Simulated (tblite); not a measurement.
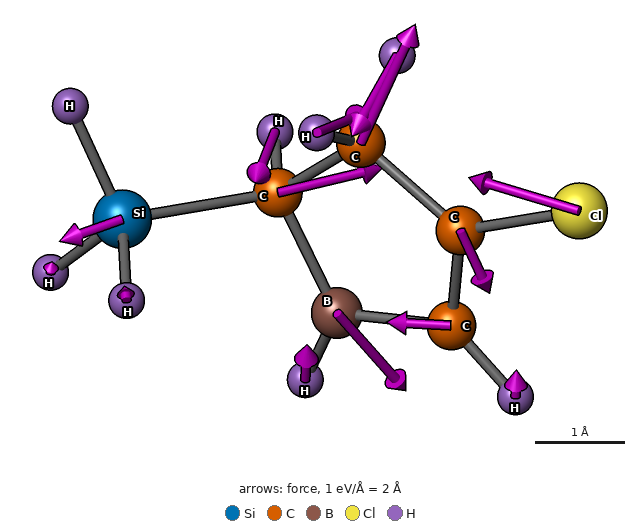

Starting geometry of C4H8BClSi with the computed forces as purple arrows. The picture is a ball-and-stick view, seen from a free direction.

The calculation used GFN2-xTB geometry optimisation, gas phase (tblite 0.8.0). 

### Is this structure relaxed? If not, where do the atoms go?

It isn't relaxed: the largest force vector, on a C atom, is 0.84 eV/Å. The final displacements have little in common with the starting forces (cosine between the two patterns 0.18). The largest move after the best rigid fit is that of the Cl atom, 0.37 Å. Largest moves by element: Cl 0.37 Å, H 0.30 Å, B 0.15 Å, Si 0.14 Å, C 0.12 Å. Near-neighbour distances that change, for instance: C–Cl 1.752 → 1.722 Å, C–Si 1.890 → 1.917 Å, C–H 1.115 → 1.093 Å, B–H 1.180 → 1.166 Å. Among the angles between lasting bonds that change: Cl–C–C 123.4° → 118.6°, B–C–H 110.5° → 115.0°, Si–C–H 109.5° → 105.9°. After 70 geometry steps the energy has fallen by 0.121 eV. Cost: 0.53 s on 1 thread of Arm Neoverse V1, on a shared host.
